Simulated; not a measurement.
# NaCl(001) slab, 2 layers: from the cell to its phonons, part 3 of 3

Task: relax NaCl(001) slab, 2 layers, then find its harmonic phonons.

DFT PBEsol, scalar-relativistic, plane waves, PAW.

So far. Step 3 (Relaxing to small forces for the phonons): The largest force component left is 0.14 meV/Å, within the tolerances set. Step 4 (Modes at Γ): Before it was imposed, the acoustic sum rule was missed by 5.2e-4 eV/Å² and the charge sum rule by 1.1e-5 e. Small misses are needed for a sound result but don't prove that mesh and cutoff are converged. The lowest optical mode is real, 65.0 cm⁻¹.

**5. Phonons on a q mesh (continued)**

Frequencies (cm⁻¹) solved at each irreducible wavevector; negative means imaginary. Frequencies by wavevector, by row:

| q in reciprocal lattice units | star | mode 1 | mode 2 | mode 3 | mode 4 | mode 10 | mode 11 | mode 12 |
| --- | --- | --- | --- | --- | --- | --- | --- | --- |
| 0 0 0 | 1 | 0 | 0 | 0 | 65 | 195.7 | 195.7 | 210 |
| 0 0.25 0 | 4 | 33.4 | 70.6 | 91.6 | 99.8 | 180.8 | 221.5 | 247.8 |
| 0 -0.5 0 | 2 | 77.2 | 77.2 | 122.3 | 122.3 | 174.7 | 220.1 | 220.1 |
| 0.25 0.25 0 | 4 | 43.8 | 71.8 | 100.2 | 105.9 | 197.7 | 202.3 | 210.8 |
| 0.25 -0.5 0 | 4 | 70.4 | 70.4 | 112.4 | 112.4 | 194.7 | 201 | 201 |
| -0.5 -0.5 0 | 1 | 64.7 | 64.7 | 96.5 | 96.5 | 203.6 | 208.7 | 208.7 |

Interpolated from a 4×4×1 q mesh, with the LO-TO term (at Γ the limit along the path; where Γ stands inside the path, tables give the limit on arrival). Phonon branches along the path, in cm⁻¹:

| point | branch 1 | branch 2 | branch 3 | branch 4 | branch 9 | branch 10 | branch 11 | branch 12 |
| --- | --- | --- | --- | --- | --- | --- | --- | --- |
| Γ | 0 | 0 | 0 | 65 | 192 | 196 | 196 | 210 |
| X | 77 | 77 | 122 | 122 | 175 | 175 | 220 | 220 |
| M | 65 | 65 | 96 | 96 | 204 | 204 | 209 | 209 |
| Γ | 0 | 0 | 0 | 65 | 192 | 196 | 196 | 210 |

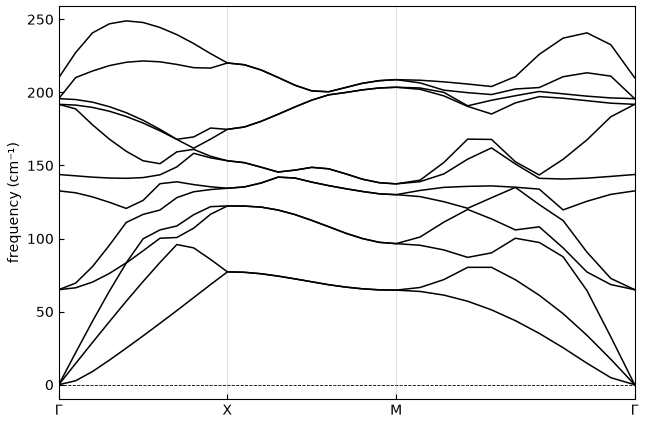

Phonon branches along the path.

The phonon density of states has structure finer than the step of the table below, so its rows give means over 20 cm⁻¹, whole bins alone (the curve runs from 1 to 249 cm⁻¹). Peaks (cm⁻¹: height): 101.0: 0.0742, 121.0: 0.0886, 137.0: 0.193, 141.0: 0.138, 153.0: 0.120, 191.0: 0.101, 205.0: 0.123.

Tetrahedra on a 16×16×1 mesh, mean over bins of 2 cm-1. Interpolated from a 4×4×1 q mesh. The phonon density of states by wavenumber; means over each step:

| wavenumber (cm⁻¹) | phonon density of states (1/cm⁻¹/cell) |
| --- | --- |
| 20 | 0.00935 |
| 40 | 0.0186 |
| 60 | 0.0392 |
| 80 | 0.0467 |
| 100 | 0.0595 |
| 120 | 0.0627 |
| 140 | 0.104 |
| 160 | 0.0597 |
| 180 | 0.0571 |
| 200 | 0.0827 |
| 220 | 0.0404 |

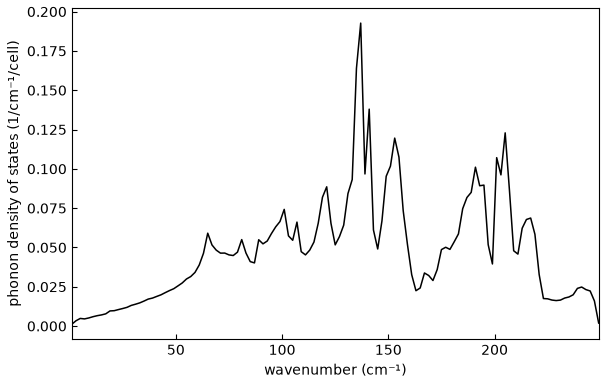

Phonon density of states, plotted against wavenumber.

The partial phonon density of states has structure finer than the step of the table below, so its rows give means over 10 cm⁻¹, whole bins alone (the curve runs from -11 to 268 cm⁻¹). Peaks (cm⁻¹: height): Cl 59.3: 0.0336, 71.6: 0.0373, 105.0: 0.0476, 119.1: 0.0541, 134.9: 0.0585, 150.7: 0.0539, 201.7: 0.0404; Na 134.9: 0.0954, 203.5: 0.0736, 215.8: 0.0503, 236.9: 0.0170.

Phonopy on the run's constants, 15x15x1 mesh, Gaussian sigma 2.0 cm-1. Interpolated from a 4×4×1 q mesh. Partial phonon density of states against wavenumber; means over each step; values in 1/cm⁻¹/cell:

| wavenumber (cm⁻¹) | Cl | Na |
| --- | --- | --- |
| 0 | 0.00243 | 0.00157 |
| 10 | 0.00277 | 0.00176 |
| 20 | 0.00561 | 0.00351 |
| 30 | 0.00691 | 0.00415 |
| 40 | 0.0126 | 0.00736 |
| 50 | 0.0144 | 0.00781 |
| 60 | 0.0270 | 0.0146 |
| 70 | 0.0326 | 0.0180 |
| 80 | 0.0278 | 0.0153 |
| 90 | 0.0346 | 0.0193 |
| 100 | 0.0394 | 0.0213 |
| 110 | 0.0333 | 0.0179 |
| 120 | 0.0471 | 0.0256 |
| 130 | 0.0421 | 0.0481 |
| 140 | 0.0428 | 0.0719 |
| 150 | 0.0475 | 0.0380 |
| 160 | 0.0318 | 0.0188 |
| 170 | 0.0196 | 0.0169 |
| 180 | 0.0227 | 0.0320 |
| 190 | 0.0273 | 0.0495 |
| 200 | 0.0360 | 0.0598 |
| 210 | 0.0190 | 0.0457 |
| 220 | 0.0130 | 0.0346 |
| 230 | 0.00405 | 0.0103 |
| 240 | 0.00460 | 0.0102 |
| 250 | 0.00289 | 0.00598 |
| 260 | 2.6e-5 | 5.8e-5 |

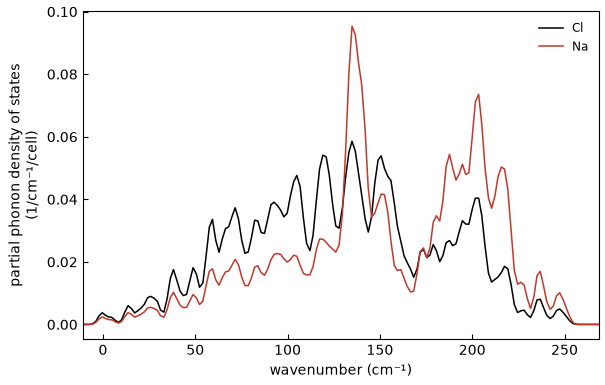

Partial phonon density of states, plotted against wavenumber.

Harmonic thermodynamic functions per atom, from the density of states. Interpolated from a 4×4×1 q mesh. Thermodynamic functions, by row:

| T (K) | F_vib (meV/atom) | S (J/mol-atom/K) | C_V (J/mol-atom/K) |
| --- | --- | --- | --- |
| 0 | 26.2 | 0 | 0 |
| 100 | 20.49 | 14.01 | 17.63 |
| 200 | -1.96 | 28.24 | 22.66 |
| 300 | -36.42 | 37.71 | 23.87 |
| 400 | -79.26 | 44.65 | 24.32 |
| 500 | -128.4 | 50.1 | 24.53 |
| 600 | -182.8 | 54.58 | 24.65 |
| 700 | -241.4 | 58.39 | 24.72 |
| 800 | -303.6 | 61.69 | 24.77 |
| 900 | -369.1 | 64.61 | 24.8 |
| 1000 | -437.4 | 67.22 | 24.82 |

Symmetry leaves 6 wavevectors to solve. The lowest mode among them, the acoustic zeros apart, lies at q = (0, 0.25, 0) and is real, 33.4 cm⁻¹.

**6. Outcome**

```yaml
space_group_after_relaxation_within_0p01_a: P4/nmm
area_per_atom: 3.76 Å²
gap_on_the_k_mesh: 5.21 eV
highest_optical_mode_at_the_zone_centre_no_lo_to_term: 210 cm⁻¹
lowest_optical_zone_centre_mode: 65.0 cm⁻¹
largest_born_charge_third_of_the_trace: -0.882 e
lowest_mode_on_the_q_mesh_acoustic_modes_at_gamma_apart: 33.4 cm⁻¹
highest_frequency_on_the_path_or_at_a_solved_wavevector: 249 cm⁻¹
zero_point_energy_per_atom: 26.2 meV
heat_capacity_at_300_k: 23.9 J/(mol atoms K)
vibrational_entropy_at_300_k: 37.7 J/(mol atoms K)
imaginary_modes_on_the_4x4x1_q_mesh: none
```

**Reading.** The structure is a minimum as far as tested: no mode is imaginary at the 6 irreducible wavevectors of the 4×4×1 mesh, and the softest away from the acoustic zeros lies at 33 cm⁻¹. Without the field, the optical modes at Γ span 65 to 210 cm⁻¹. The strongest infrared line is at 192 cm⁻¹. In a sheet or slab the interpolated bending branch near Γ is rough, since the rotational sum rule isn't imposed. Dielectric tensors refer to the cell with its vacuum. The starting cell was built on a prototype and not taken from a measurement. These are harmonic frequencies at zero temperature: anharmonic shifts, linewidths and thermal expansion are left out.

Measured cost of this study's runs, whether or not they are used above (PBEsol, NaCl, 4 atoms, cutoff 420 eV), all on 8 threads of Arm Neoverse V1, shared host:

| run | k-mesh | q-mesh | wall time |
| --- | --- | --- | --- |
| SCF | 4×4×1 | – | 1.3 s |
| cell relaxation | 6×6×1 | – | 8.6 s |
| cell relaxation | 8×8×1 | – | 6.6 s |
| DFPT phonons | 8×8×1 | – | 34 s |
| DFPT phonons | 8×8×1 | 4×4×1 | 4.8 min |

[Logs are printed without paths, hosts, clocks, repeated set-up lines and the standing remarks that a program may print on its own settings, such as how far it seeks lower states.]

[Hosts, paths, dates, database ids (printed as entryN), source tags and the programs' standing remarks are cut or masked in the printed files.]
